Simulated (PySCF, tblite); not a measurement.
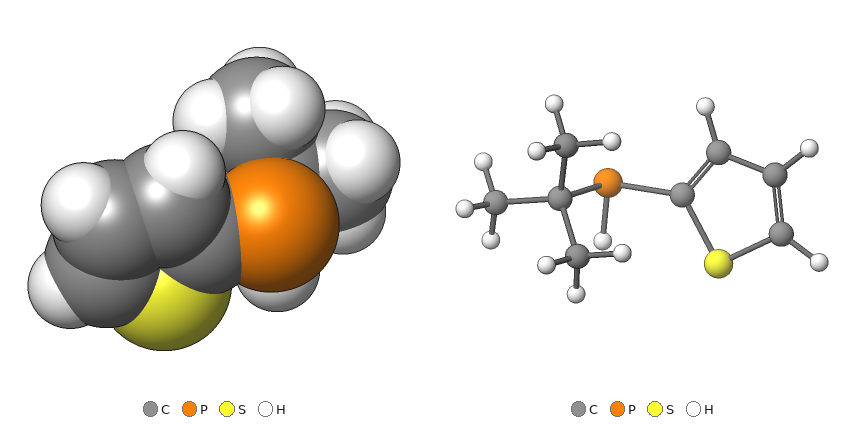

The same structure drawn twice, from different directions.

The geometry was computed by an optimisation with GFN2-xTB. A GFN2-xTB frequency run at this geometry shows a minimum.

Describe the molecule.

It has 23 atoms: 8 carbon, 13 hydrogen, 1 phosphorus and 1 sulfur (C8H13PS). Its SMILES string is `CC(C)(C)Pc1cccs1`. Independent rings (smallest set): 1 of 5 members, 1 of them aromatic. This geometry has C1 symmetry. Coordination: 4 C tetrahedral; 1 P trigonal pyramidal; 4 C trigonal planar; 1 S bent.

More results for the same structure follow; atom numbers are the same in all pictures, views and colours differ.

### Geometry

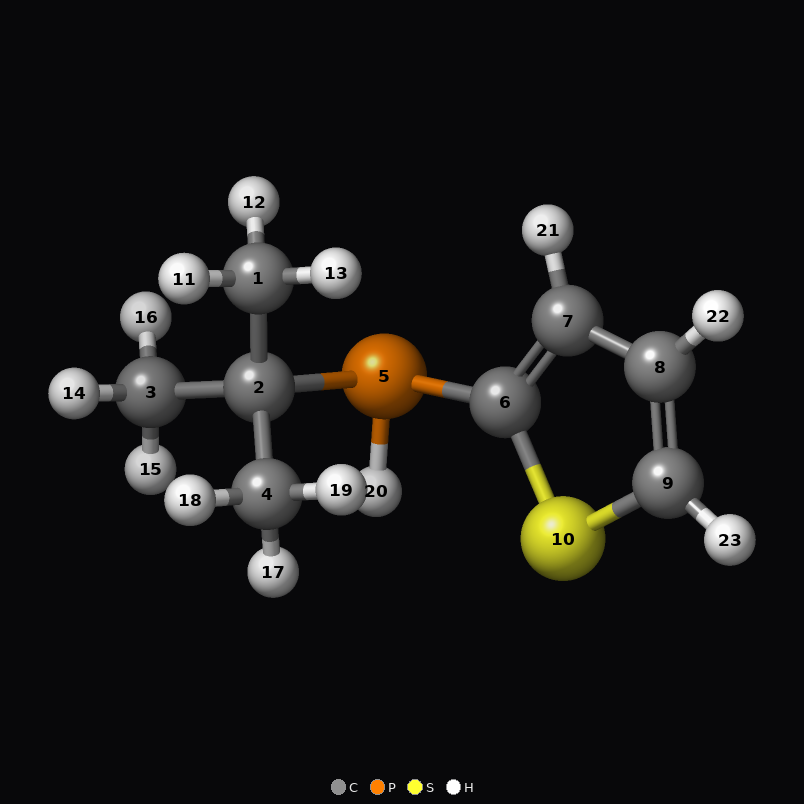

The atoms are numbered. A GFN2-xTB frequency run at this geometry shows a minimum.

Give the bond lengths. Leave out bonds to hydrogen.

```json
{"bond": "C1–C2", "length (Å)": "1.527", "order": "single"}
{"bond": "C2–C3", "length (Å)": "1.529", "order": "single"}
{"bond": "C2–C4", "length (Å)": "1.525", "order": "single"}
{"bond": "C2–P5", "length (Å)": "1.897", "order": "single"}
{"bond": "P5–C6", "length (Å)": "1.811", "order": "single"}
{"bond": "C6–C7", "length (Å)": "1.366", "order": "aromatic"}
{"bond": "C6–S10", "length (Å)": "1.740", "order": "aromatic"}
{"bond": "C7–C8", "length (Å)": "1.410", "order": "aromatic"}
{"bond": "C8–C9", "length (Å)": "1.358", "order": "aromatic"}
{"bond": "C9–S10", "length (Å)": "1.716", "order": "aromatic"}
```

### NMR shielding

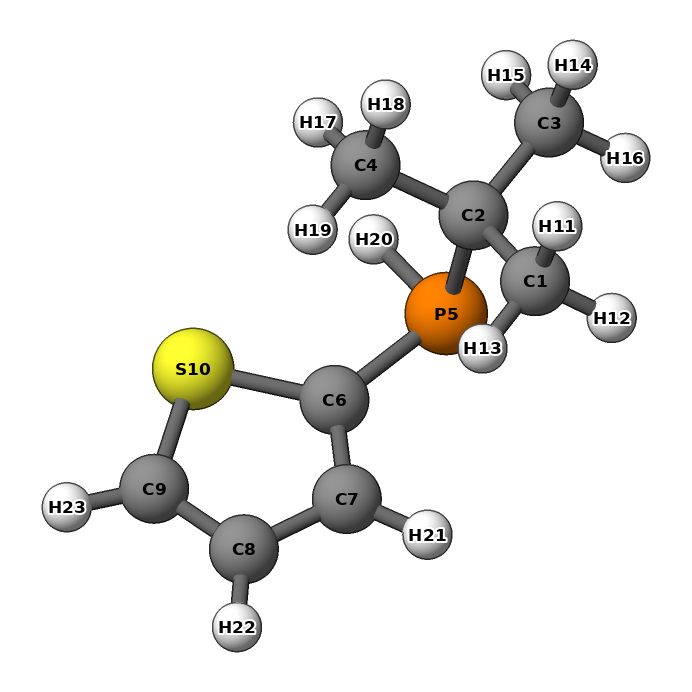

A GFN2-xTB frequency run at this geometry shows a minimum. Properties computed with GIAO PBE0/pcSseg-1 NMR shielding, non-relativistic, gas phase (PySCF 2.14.0). Principal shieldings σ11 ≤ σ22 ≤ σ33, span Ω = σ33 − σ11, skew κ = 3(σiso − σ22)/Ω.

Give the shielding tensors of the S atoms.

```json
{"atom": "S10", "σ11": "75.4", "σ22": "289.1", "σ33": "344.9", "σiso": "236.5", "Ω": "269.5", "κ": "−0.59"}
```

Shieldings and span in ppm.

### Ring current

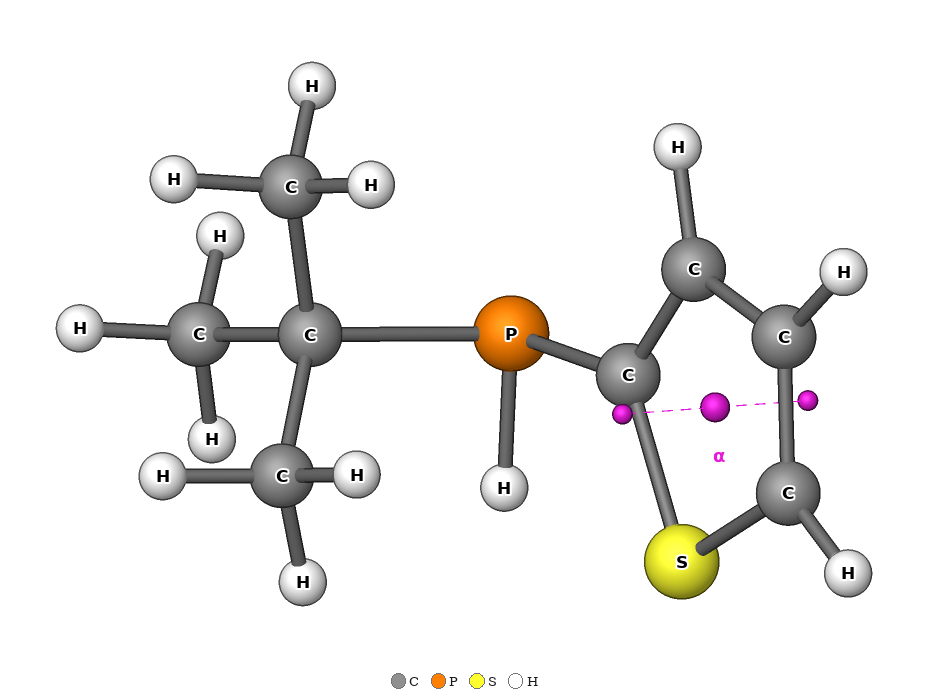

The small points mark where nucleus-independent chemical shifts (NICS) were computed: at the centre of each lettered ring and 1 Å above and below it. A GFN2-xTB frequency run at this geometry shows a minimum. Method: GIAO PBE0/pcSseg-1 NMR shielding, non-relativistic, gas phase (PySCF 2.14.0).

Give NICS(0), NICS(1) and the out-of-plane component NICS(1)zz for each ring (means of the two sides).

| ring | members | NICS(0) | NICS(1) | NICS(1)zz |
| --- | --- | --- | --- | --- |
| α | C4S | −12.1 | −11.1 | −26.7 |

Values in ppm.

What do the values say about the ring currents?

Ring α: diatropic, as in an aromatic ring. NICS is one index among several.

### Electronic properties

A GFN2-xTB frequency run at this geometry shows a minimum. Method: PBE0/pcSseg-1, gas phase (PySCF 2.14.0).

Predict the main results.

- dipole moment: 1.36 D
- HOMO energy (Kohn–Sham orbital): −6.45 eV
- LUMO energy (Kohn–Sham orbital): −0.74 eV
- HOMO–LUMO gap: 5.71 eV

The geometry is semi-empirical. Around P such bond lengths and angles can be off by a tenth of an ångström or more and by several degrees, and values that hang on the shape move with them.

Wall time with 23 atoms in the input: PBE0/pcSseg-1 NMR shielding in PySCF, 64 s, on one thread of Arm Neoverse V1. The hosts were shared with other jobs, which can slow a run.
